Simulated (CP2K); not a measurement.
# Core excitations of carboxyacetonitrile, part 2 of 3

Wanted: line positions and strengths at the C K edge of carboxyacetonitrile.

CP2K 2026.2; core excitations of carboxyacetonitrile by linear-response TDDFT with core-valence separation.

So far. Step 2 (Geometry): The optimisation converged. Bond lengths (Å): N1–C2 1.162, C2–C3 1.454, C3–C4 1.525, C4–O5 1.210, C4–O6 1.362, C–H 1.101, O–H 0.980.

## 4. GW2X correction, C K edge

Level of this step: core excitations by linear-response TDDFT with core-valence separation, all-electron GAPW, PBEh(45%), GW2X correction of the core level (CP2K).

Changed: GW2X switched on. The orbitals of the earlier run with this functional and basis are copied in, so most of the SCF is skipped.

The input, run.inp:

```
&GLOBAL
  PROJECT mol
  RUN_TYPE ENERGY
  PRINT_LEVEL LOW
  PREFERRED_DIAG_LIBRARY SCALAPACK
&END GLOBAL
&FORCE_EVAL
  &DFT
    BASIS_SET_FILE_NAME EMSL_BASIS_SETS
    POTENTIAL_FILE_NAME POTENTIAL
    AUTO_BASIS RI_XAS MEDIUM
    CHARGE 0
    &MGRID
      CUTOFF 300
      REL_CUTOFF 50
      NGRIDS 5
    &END MGRID
    &QS
      METHOD GAPW
    &END QS
    &POISSON
      PERIODIC NONE
      PSOLVER WAVELET
    &END POISSON
    &SCF
      SCF_GUESS RESTART
      EPS_SCF 1.0E-07
      MAX_SCF 60
    &END SCF
    &XC
      &XC_FUNCTIONAL
        &HYB_GGA_XC_PBEH
          _BETA 0.45
        &END HYB_GGA_XC_PBEH
      &END XC_FUNCTIONAL
      &HF
        FRACTION 0.45
        &MEMORY
          MAX_MEMORY 4800
        &END MEMORY
      &END HF
    &END XC
    &XAS_TDP
      &DONOR_STATES
        DEFINE_EXCITED BY_INDEX
        ATOM_LIST 2 3 4
        STATE_TYPES 1s 1s 1s
        N_SEARCH 6
        LOCALIZE
      &END DONOR_STATES
      TAMM_DANCOFF T
      N_EXCITED 30
      GRID C 150 200
      &KERNEL
        RI_REGION 3
        &XC_FUNCTIONAL
          &HYB_GGA_XC_PBEH
            _BETA 0.45
          &END HYB_GGA_XC_PBEH
        &END XC_FUNCTIONAL
        &EXACT_EXCHANGE
          FRACTION 0.45
        &END EXACT_EXCHANGE
      &END KERNEL
      &GW2X
      &END GW2X
    &END XAS_TDP
    &LOCALIZE
    &END LOCALIZE
  &END DFT
  &SUBSYS
    &CELL
      ABC 13 13 13
      PERIODIC NONE
    &END CELL
    &TOPOLOGY
      &CENTER_COORDINATES
      &END CENTER_COORDINATES
    &END TOPOLOGY
    &COORD
      N    -2.276177    1.271187    1.204081
      C    -1.546331    0.667496    0.530764
      C    -0.643595   -0.094811   -0.317355
      C     0.803280   -0.039231    0.160678
      O     1.224820    0.561731    1.123183
      O     1.584895   -0.782987   -0.670203
      H    -0.958289   -1.148727   -0.358258
      H    -0.686204    0.276028   -1.352838
      H     2.497601   -0.710686   -0.320051
    &END COORD
    &KIND N
      BASIS_SET aug-cc-pVDZ
      POTENTIAL ALL
    &END KIND
    &KIND C
      BASIS_SET aug-cc-pVDZ
      POTENTIAL ALL
    &END KIND
    &KIND O
      BASIS_SET aug-cc-pVDZ
      POTENTIAL ALL
    &END KIND
    &KIND H
      BASIS_SET aug-cc-pVDZ
      POTENTIAL ALL
    &END KIND
  &END SUBSYS
&END FORCE_EVAL
```

Command:

```bash
> OMP_NUM_THREADS=2 cp2k.psmp -i run.inp -o run.out
```

Numbers of over 12 decimals in the logs are rounded to 6 here.

Output:

```text
 [... SCF ...]
 Total energy:                                              -321.014252
 [...]
  # Start of calculations for donor state of type 1s for atom   3 of kind C
    The following localized MO(s) have been associated with the donor state(s)
    based on the overlap with the components of a minimal STO basis:
                                             Spin   MO index     overlap(sum)
                                                1          5          0.99024
    The next best overlap for spin 1 is 0.00000 for MO with index    1
    Mulliken population analysis retricted to the associated MO(s) yields:
                                                  Spin  MO index     charge
                                                     1         5      0.990
    - GW2X correction for donor MO with spin  1 and MO index    5:
                             iteration                convergence (eV)
                                     1                       11.481146
                                     2                        1.298120
                                     3                        0.008170
      Final GW2X shift for this donor MO (eV):   6.301892
    Calculations done:
    First singlet XAS excitation energy (eV):                290.897538
    Ionization potentials for XPS (GW2X):                    294.576302
  # Start of calculations for donor state of type 1s for atom   4 of kind C
    The following localized MO(s) have been associated with the donor state(s)
    based on the overlap with the components of a minimal STO basis:
                                             Spin   MO index     overlap(sum)
                                                1          4          0.99723
    The next best overlap for spin 1 is 0.00000 for MO with index    1
    Mulliken population analysis retricted to the associated MO(s) yields:
                                                  Spin  MO index     charge
                                                     1         4      0.998
    - GW2X correction for donor MO with spin  1 and MO index    4:
                             iteration                convergence (eV)
                                     1                       11.161168
[...]
Final GW2X shift for this donor MO (eV):   6.758084
    Calculations done:
    First singlet XAS excitation energy (eV):                290.478959
    Ionization potentials for XPS (GW2X):                    297.657565
  # Computing the RI 3-center Exchange integrals for batch    2(/   2) of 1 atoms of kind: C
  # Start of calculations for donor state of type 1s for atom   2 of kind C
    The following localized MO(s) have been associated with the donor state(s)
    based on the overlap with the components of a minimal STO basis:
                                             Spin   MO index     overlap(sum)
                                                1          6          0.99648
    The next best overlap for spin 1 is 0.00000 for MO with index    1
    Mulliken population analysis retricted to the associated MO(s) yields:
                                                  Spin  MO index     charge
                                                     1         6      0.997
    - GW2X correction for donor MO with spin  1 and MO index    6:
                             iteration                convergence (eV)
[...]
3                        0.011070
                                     4                        0.000001
      Final GW2X shift for this donor MO (eV):   6.697370
    Calculations done:
    First singlet XAS excitation energy (eV):                289.220133
    Ionization potentials for XPS (GW2X):                    294.256152
  !===========================================================================!
  !     End of TDDFPT driven X-rays absorption spectroscopy calculations      !
  !===========================================================================!
 ENERGY| Total FORCE_EVAL ( QS ) energy [hartree]           -319.563532
```

Elapsed: 26 s, on 2 threads of Arm Neoverse V2, shared host; peak memory 1.7 GiB.

The closing ENERGY line (-319.564 Ha) differs from the SCF total energy (-321.014 Ha); it is printed after the GW2X step and isn't used here.

Against PBEh(45%) in aug-cc-pVDZ, the leading lines move by +6.70 eV (C2, to 289.22), +6.30 eV (C3, to 291.57) and +6.76 eV (C4, to 290.48).

| atom | GW2X shift (eV) | core ionisation energy (eV) | leading line (eV) | term value (eV) |
| --- | --- | --- | --- | --- |
| C2 | 6.70 | 294.26 | 289.22 | 5.04 |
| C3 | 6.30 | 294.58 | 291.57 | 3.01 |
| C4 | 6.76 | 297.66 | 290.48 | 7.18 |

## 5. Another functional, C K edge

Changed: functional from PBEh(45%) to PBEh(60%).

The input, run.inp:

```
&GLOBAL
  PROJECT mol
  RUN_TYPE ENERGY
  PRINT_LEVEL LOW
  PREFERRED_DIAG_LIBRARY SCALAPACK
&END GLOBAL
&FORCE_EVAL
  &DFT
    BASIS_SET_FILE_NAME EMSL_BASIS_SETS
    POTENTIAL_FILE_NAME POTENTIAL
    AUTO_BASIS RI_XAS MEDIUM
    CHARGE 0
    &MGRID
      CUTOFF 300
      REL_CUTOFF 50
      NGRIDS 5
    &END MGRID
    &QS
      METHOD GAPW
    &END QS
    &POISSON
      PERIODIC NONE
      PSOLVER WAVELET
    &END POISSON
    &SCF
      SCF_GUESS ATOMIC
      EPS_SCF 1.0E-07
      MAX_SCF 60
    &END SCF
    &XC
      &XC_FUNCTIONAL
        &HYB_GGA_XC_PBEH
          _BETA 0.60
        &END HYB_GGA_XC_PBEH
      &END XC_FUNCTIONAL
      &HF
        FRACTION 0.6
        &MEMORY
          MAX_MEMORY 4800
        &END MEMORY
      &END HF
    &END XC
    &XAS_TDP
      &DONOR_STATES
        DEFINE_EXCITED BY_INDEX
        ATOM_LIST 2 3 4
        STATE_TYPES 1s 1s 1s
        N_SEARCH 6
        LOCALIZE
      &END DONOR_STATES
      TAMM_DANCOFF T
      N_EXCITED 30
      GRID C 150 200
      &KERNEL
        RI_REGION 3
        &XC_FUNCTIONAL
          &HYB_GGA_XC_PBEH
            _BETA 0.60
          &END HYB_GGA_XC_PBEH
        &END XC_FUNCTIONAL
        &EXACT_EXCHANGE
          FRACTION 0.6
        &END EXACT_EXCHANGE
      &END KERNEL
    &END XAS_TDP
    &LOCALIZE
    &END LOCALIZE
  &END DFT
  &SUBSYS
    &CELL
      ABC 13 13 13
      PERIODIC NONE
    &END CELL
    &TOPOLOGY
      &CENTER_COORDINATES
      &END CENTER_COORDINATES
    &END TOPOLOGY
    &COORD
      N    -2.276177    1.271187    1.204081
      C    -1.546331    0.667496    0.530764
      C    -0.643595   -0.094811   -0.317355
      C     0.803280   -0.039231    0.160678
      O     1.224820    0.561731    1.123183
      O     1.584895   -0.782987   -0.670203
      H    -0.958289   -1.148727   -0.358258
      H    -0.686204    0.276028   -1.352838
      H     2.497601   -0.710686   -0.320051
    &END COORD
    &KIND N
      BASIS_SET aug-cc-pVDZ
      POTENTIAL ALL
    &END KIND
    &KIND C
      BASIS_SET aug-cc-pVDZ
      POTENTIAL ALL
    &END KIND
    &KIND O
      BASIS_SET aug-cc-pVDZ
      POTENTIAL ALL
    &END KIND
    &KIND H
      BASIS_SET aug-cc-pVDZ
      POTENTIAL ALL
    &END KIND
  &END SUBSYS
&END FORCE_EVAL
```

Output:

```text
 [... SCF ...]
 Total energy:                                              -321.021462
 [...]
  # Start of calculations for donor state of type 1s for atom   3 of kind C
    The following localized MO(s) have been associated with the donor state(s)
    based on the overlap with the components of a minimal STO basis:
                                             Spin   MO index     overlap(sum)
                                                1          5          0.99151
[...]
Mulliken population analysis retricted to the associated MO(s) yields:
                                                  Spin  MO index     charge
                                                     1         6      0.997
    Calculations done:
    First singlet XAS excitation energy (eV):                286.378625
  !===========================================================================!
  !     End of TDDFPT driven X-rays absorption spectroscopy calculations      !
  !===========================================================================!
 ENERGY| Total FORCE_EVAL ( QS ) energy [hartree]           -321.021462
```

Wall time 69 s (2 threads); peak memory 1.7 GiB.

Against PBEh(45%) in aug-cc-pVDZ, the leading lines move by +3.86 eV (C2, to 286.38), +4.61 eV (C3, to 289.88) and +3.57 eV (C4, to 287.29); the strength of C2's goes from 0.0535 to 0.0615.

## 6. Another basis, C K edge

Changed: basis from aug-cc-pVDZ to aug-pc-1.

The input, run.inp:

```
&GLOBAL
  PROJECT mol
  RUN_TYPE ENERGY
  PRINT_LEVEL LOW
  PREFERRED_DIAG_LIBRARY SCALAPACK
&END GLOBAL
&FORCE_EVAL
  &DFT
    BASIS_SET_FILE_NAME EMSL_BASIS_SETS
    POTENTIAL_FILE_NAME POTENTIAL
    AUTO_BASIS RI_XAS MEDIUM
    CHARGE 0
    &MGRID
      CUTOFF 300
      REL_CUTOFF 50
      NGRIDS 5
    &END MGRID
    &QS
      METHOD GAPW
    &END QS
    &POISSON
      PERIODIC NONE
      PSOLVER WAVELET
    &END POISSON
    &SCF
      SCF_GUESS ATOMIC
      EPS_SCF 1.0E-07
      MAX_SCF 60
    &END SCF
    &XC
      &XC_FUNCTIONAL
        &HYB_GGA_XC_PBEH
          _BETA 0.45
        &END HYB_GGA_XC_PBEH
      &END XC_FUNCTIONAL
      &HF
        FRACTION 0.45
        &MEMORY
          MAX_MEMORY 4800
        &END MEMORY
      &END HF
    &END XC
    &XAS_TDP
      &DONOR_STATES
        DEFINE_EXCITED BY_INDEX
        ATOM_LIST 2 3 4
        STATE_TYPES 1s 1s 1s
        N_SEARCH 6
        LOCALIZE
      &END DONOR_STATES
      TAMM_DANCOFF T
      N_EXCITED 30
      GRID C 150 200
      &KERNEL
        RI_REGION 3
        &XC_FUNCTIONAL
          &HYB_GGA_XC_PBEH
            _BETA 0.45
          &END HYB_GGA_XC_PBEH
        &END XC_FUNCTIONAL
        &EXACT_EXCHANGE
          FRACTION 0.45
        &END EXACT_EXCHANGE
      &END KERNEL
    &END XAS_TDP
    &LOCALIZE
    &END LOCALIZE
  &END DFT
  &SUBSYS
    &CELL
      ABC 13 13 13
      PERIODIC NONE
    &END CELL
    &TOPOLOGY
      &CENTER_COORDINATES
      &END CENTER_COORDINATES
    &END TOPOLOGY
    &COORD
      N    -2.276177    1.271187    1.204081
      C    -1.546331    0.667496    0.530764
      C    -0.643595   -0.094811   -0.317355
      C     0.803280   -0.039231    0.160678
      O     1.224820    0.561731    1.123183
      O     1.584895   -0.782987   -0.670203
      H    -0.958289   -1.148727   -0.358258
      H    -0.686204    0.276028   -1.352838
      H     2.497601   -0.710686   -0.320051
    &END COORD
    &KIND N
      BASIS_SET aug-pc-1
      POTENTIAL ALL
    &END KIND
    &KIND C
      BASIS_SET aug-pc-1
      POTENTIAL ALL
    &END KIND
    &KIND O
      BASIS_SET aug-pc-1
      POTENTIAL ALL
    &END KIND
    &KIND H
      BASIS_SET aug-pc-1
      POTENTIAL ALL
    &END KIND
  &END SUBSYS
&END FORCE_EVAL
```

Output:

```text
 [... SCF ...]
 Total energy:                                              -320.922298
 [...]
  # Start of calculations for donor state of type 1s for atom   3 of kind C
    The following localized MO(s) have been associated with the donor state(s)
    based on the overlap with the components of a minimal STO basis:
                                             Spin   MO index     overlap(sum)
                                                1          5          0.99249
[...]
Mulliken population analysis retricted to the associated MO(s) yields:
                                                  Spin  MO index     charge
                                                     1         6      0.992
    Calculations done:
    First singlet XAS excitation energy (eV):                282.235331
  !===========================================================================!
  !     End of TDDFPT driven X-rays absorption spectroscopy calculations      !
  !===========================================================================!
 ENERGY| Total FORCE_EVAL ( QS ) energy [hartree]           -320.922298
```

It took 65 s on 2 threads; peak memory 1.7 GiB; 1.8 min of CPU time.

Against PBEh(45%) in aug-cc-pVDZ, the leading lines move by -0.28 eV (C2, to 282.24), -0.27 eV (C3, to 285.00) and -0.22 eV (C4, to 283.50); the strength of C2's goes from 0.0535 to 0.0563.

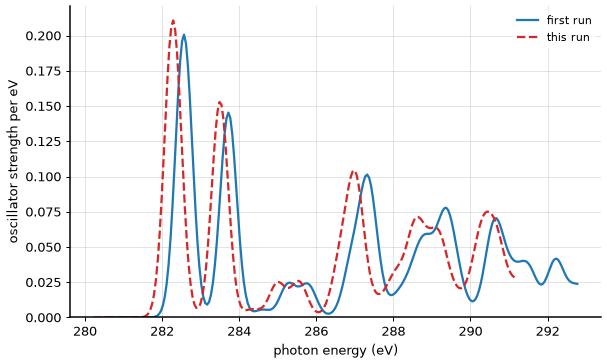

This run beside the first.

## 7. Full TDDFT, C K edge

Changed: the Tamm–Dancoff approximation dropped. The orbitals of the earlier run with this functional and basis are copied in, so most of the SCF is skipped.

The input, run.inp:

```
&GLOBAL
  PROJECT mol
  RUN_TYPE ENERGY
  PRINT_LEVEL LOW
  PREFERRED_DIAG_LIBRARY SCALAPACK
&END GLOBAL
&FORCE_EVAL
  &DFT
    BASIS_SET_FILE_NAME EMSL_BASIS_SETS
    POTENTIAL_FILE_NAME POTENTIAL
    AUTO_BASIS RI_XAS MEDIUM
    CHARGE 0
    &MGRID
      CUTOFF 300
      REL_CUTOFF 50
      NGRIDS 5
    &END MGRID
    &QS
      METHOD GAPW
    &END QS
    &POISSON
      PERIODIC NONE
      PSOLVER WAVELET
    &END POISSON
    &SCF
      SCF_GUESS RESTART
      EPS_SCF 1.0E-07
      MAX_SCF 60
    &END SCF
    &XC
      &XC_FUNCTIONAL
        &HYB_GGA_XC_PBEH
          _BETA 0.45
        &END HYB_GGA_XC_PBEH
      &END XC_FUNCTIONAL
      &HF
        FRACTION 0.45
        &MEMORY
          MAX_MEMORY 4800
        &END MEMORY
      &END HF
    &END XC
    &XAS_TDP
      &DONOR_STATES
        DEFINE_EXCITED BY_INDEX
        ATOM_LIST 2 3 4
        STATE_TYPES 1s 1s 1s
        N_SEARCH 6
        LOCALIZE
      &END DONOR_STATES
      TAMM_DANCOFF F
      N_EXCITED 30
      GRID C 150 200
      &KERNEL
        RI_REGION 3
        &XC_FUNCTIONAL
          &HYB_GGA_XC_PBEH
            _BETA 0.45
          &END HYB_GGA_XC_PBEH
        &END XC_FUNCTIONAL
        &EXACT_EXCHANGE
          FRACTION 0.45
        &END EXACT_EXCHANGE
      &END KERNEL
    &END XAS_TDP
    &LOCALIZE
    &END LOCALIZE
  &END DFT
  &SUBSYS
    &CELL
      ABC 13 13 13
      PERIODIC NONE
    &END CELL
    &TOPOLOGY
      &CENTER_COORDINATES
      &END CENTER_COORDINATES
    &END TOPOLOGY
    &COORD
      N    -2.276177    1.271187    1.204081
      C    -1.546331    0.667496    0.530764
      C    -0.643595   -0.094811   -0.317355
      C     0.803280   -0.039231    0.160678
      O     1.224820    0.561731    1.123183
      O     1.584895   -0.782987   -0.670203
      H    -0.958289   -1.148727   -0.358258
      H    -0.686204    0.276028   -1.352838
      H     2.497601   -0.710686   -0.320051
    &END COORD
    &KIND N
      BASIS_SET aug-cc-pVDZ
      POTENTIAL ALL
    &END KIND
    &KIND C
      BASIS_SET aug-cc-pVDZ
      POTENTIAL ALL
    &END KIND
    &KIND O
      BASIS_SET aug-cc-pVDZ
      POTENTIAL ALL
    &END KIND
    &KIND H
      BASIS_SET aug-cc-pVDZ
      POTENTIAL ALL
    &END KIND
  &END SUBSYS
&END FORCE_EVAL
```

Output:

```text
 [... SCF ...]
 Total energy:                                              -321.014252
 [...]
  # Start of calculations for donor state of type 1s for atom   3 of kind C
    The following localized MO(s) have been associated with the donor state(s)
    based on the overlap with the components of a minimal STO basis:
                                             Spin   MO index     overlap(sum)
                                                1          5          0.99024
[...]
Mulliken population analysis retricted to the associated MO(s) yields:
                                                  Spin  MO index     charge
                                                     1         6      0.997
    Calculations done:
    First singlet XAS excitation energy (eV):                282.521584
  !===========================================================================!
  !     End of TDDFPT driven X-rays absorption spectroscopy calculations      !
  !===========================================================================!
 ENERGY| Total FORCE_EVAL ( QS ) energy [hartree]           -321.014252
```

It took 24 s on 2 threads; peak memory 1.6 GiB.

Against PBEh(45%) in aug-cc-pVDZ, the leading lines stay where they were.

(Continued in part 3 of 3.)

[Banner, clock and machine lines of the logs are left out without a mark of their own.]

[Logs are printed without paths, hosts, clocks, repeated set-up lines and the standing remarks that a program may print on its own settings, such as how far it seeks lower states.]

[Hosts, paths, dates, database ids (printed as entryN), source tags and the programs' standing remarks are cut or masked in the printed files.]
